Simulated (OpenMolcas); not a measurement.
# CH5FOSn (SMILES FC[O][SnH3]): methods side by side

CH5FOSn has 9 atoms, charge 0, and is taken as a singlet. SMILES: `FC[O][SnH3]`. Geometry: relaxed at PBE0-D4/def2-TZVP. This is one conformer, not always the lowest.

| atom | x (Å) | y (Å) | z (Å) |
| --- | --- | --- | --- |
| F | -0.5968 | 1.7542 | 0.0315 |
| C | -1.2915 | 0.5661 | 0.2778 |
| O | -0.7360 | -0.4634 | -0.4050 |
| Sn | 1.2393 | -0.7015 | -0.3197 |
| H | -1.2588 | 0.4340 | 1.3693 |
| H | -2.3191 | 0.7246 | -0.0661 |
| H | 1.6901 | -0.3903 | 1.2948 |
| H | 1.4078 | -2.3331 | -0.7653 |
| H | 1.9535 | 0.3631 | -1.4344 |

Each level gives the dipole moment (D). The values are calculated.

| level | kind | program | value (D) | CPU time |
| --- | --- | --- | --- | --- |
| HF/def2-SVP (core potential) | Hartree–Fock | OpenMolcas | 1.90 | 7.7 s |
| BLYP/def2-SVP (core potential) | GGA | OpenMolcas | 1.46 | 27 s |
| PBE/def2-SVP (core potential) | GGA | OpenMolcas | 1.49 | 28 s |
| revPBE/def2-SVP (core potential) | GGA | OpenMolcas | 1.48 | 27 s |
| M06-L/def2-SVP (core potential) | meta-GGA | OpenMolcas | 1.70 | 34 s |
| TPSS/def2-SVP (core potential) | meta-GGA | OpenMolcas | 1.46 | 34 s |
| B3LYP/def2-SVP (core potential) | global hybrid | OpenMolcas | 1.61 | 27 s |
| BHLYP/def2-SVP (core potential) | global hybrid | OpenMolcas | 1.77 | 24 s |

The values span 1.46 to 1.90 D. Magnitudes only. Times are those of the runs behind each value, whatever else they computed, on shared processors: orders of magnitude only.

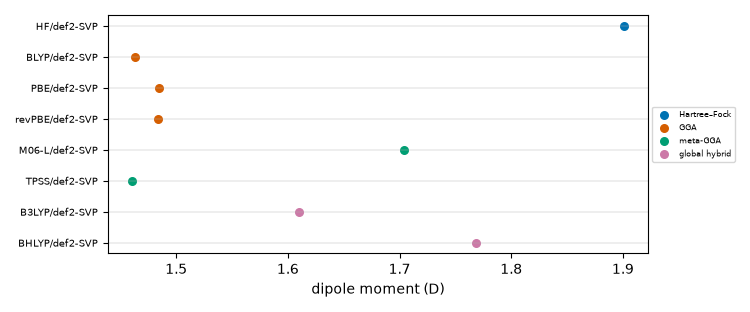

The values of the table, level by level.

Hardware used for the timed runs behind this: one thread of Intel Xeon 6975P-C (Granite Rapids). The hosts were shared with other jobs.
